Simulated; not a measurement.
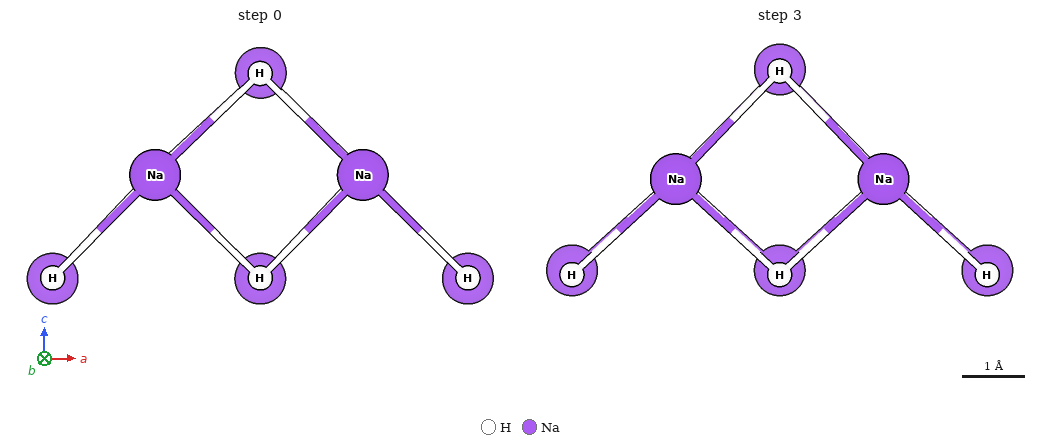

The structure of a slab of composition H8Na8 before (left) and after (right) a relaxation, at one scale.

Style: ball-and-stick. Shown: the atoms within 4.2 Å of the atom that moves most (axes of the 2 × 1 repeat of the cell, outlined in the plane, without the vacuum), along the b axis.

Computed with DFT, PBEsol, PAW, plane waves. Settings: plane-wave cutoff 420 eV; k-point mesh 6 × 4 × 1; no spin polarisation; atoms relaxed in a fixed cell; force threshold 0.03 eV/Å; at most 80 steps.

**Summarise the run.**

After 2 accepted moves (3 points after the start) the energy has fallen by 82.9 meV per cell of the calculation. Largest force component: 0.22 eV/Å at the start, 0.013 eV/Å at the end. 1 step only repeated the SCF at the same geometry. The largest move relative to the layer's centre is that of a Na atom, 0.14 Å at 12° to the normal (+c side). By element the largest moves are Na 0.14 Å, H 0.11 Å. The cell doesn't change. Among the contacts that change: H–Na 2.461 → 2.287 Å, Na–Na 3.420 → 3.288 Å, H–Na 2.304 → 2.429 Å, H–Na 2.404 → 2.286 Å. Bond angles that change, for instance: H–Na–H 88.3° → 95.7°, Na–H–Na 90.5° → 94.8°, Na–H–Na 179.4° → 176.7°. Cost: 46 s on 1 × NVIDIA H100 80GB HBM3 with 2 threads of AMD EPYC 7R13 Processor, peak memory 1.4 GiB.
